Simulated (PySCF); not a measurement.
AlBH3N (SMILES [BH2-]1[NH][Al+]1)

```xyz
6

Al   -1.3208    0.1517   -0.5489
B    -0.0931    0.7309    1.5449
N     0.0884   -0.2693    0.6006
H     0.5624    0.9328    2.5393
H    -1.0499    1.4818    1.3007
H     0.8378   -0.9467    0.6888
```

Geometry: PBE0-D4/def2-SVP.

Method: Gaussian-basis quantum chemistry of an isolated molecule with PySCF, energy and nuclear gradient, functional PBE0 in PySCF 2.14.0.

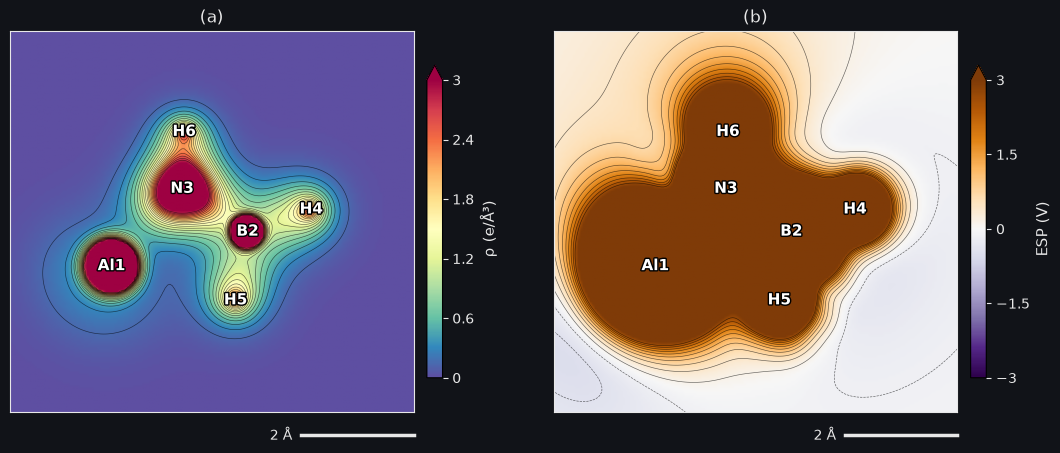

Figure 1. (a) electron density; (b) molecular electrostatic potential on the molecular plane.

Q: What do the fields say about this system?

A: The plane passes through Al, B, N and H nuclei. B–N (1.39 Å): the density is about 2 e/Å³ at the midpoint. Al–N (1.87 Å): ρ is about 0.7 e/Å³ halfway. Al–B (2.50 Å): ρ is about 0.35 e/Å³ halfway, with its minimum of 0.28 e/Å³ about 0.9 Å from Al. N–H (1.01 Å): ρ at the midpoint is about 2.9 e/Å³. B–H (1.21 Å): the density is about 1.2 e/Å³ at the midpoint. In this plane, outside the dense part of the molecule, the potential is most negative (−0.5 V) near Al1.

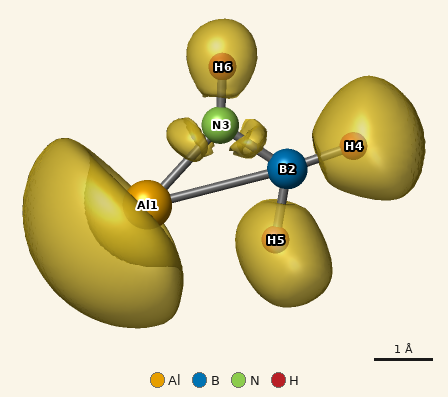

Figure 2. Isosurface of the electron localisation function at 0.85 (yellow), seen across its widest extent. Core shells and regions of very low density are left out.

Q: Describe the localisation domains.

A: The ELF exceeds this value in one region between bonded B–N atoms (shared pairs), three regions around hydrogen nuclei, one lobe of the valence shell of N pointing towards Al and one lobe on Al, pointing away from the bonds (lone pairs). Profiles from the grid: B–N (1.39 Å): the ELF peaks at about 0.90 between the atoms: a short, strongly polar bond. Al–N (1.87 Å): the ELF peaks at about 0.90 in the valence shell of N, 0.7 Å from its nucleus, and is about 0.65 at the midpoint.

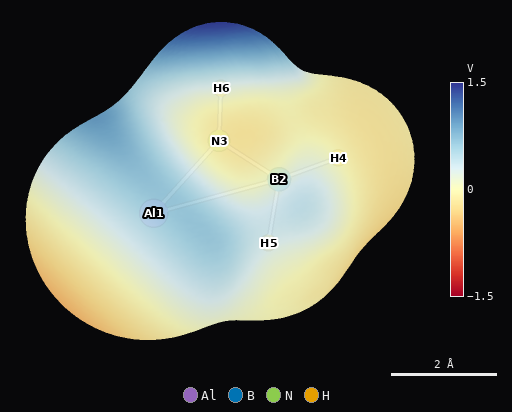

Figure 3. The electrostatic potential painted on the density surface at 0.001 e/bohr³, seen across its widest extent; the colour scale runs from red (negative) to blue (positive).

Q: Describe the electrostatic potential map.

A: The most negative region (about −0.5 V, or −12 kcal/mol for a unit charge) lies over Al1, the most positive (about +1.4 V, or +32 kcal/mol for a unit charge) over H6.

Q: What dipole moment does the calculation give?

A: Its dipole moment is 1.31 D.

The PySCF run behind this (6 atoms in its input) took 10 s (wall time) on 2 threads of Arm Neoverse V2. The host was shared with other jobs.
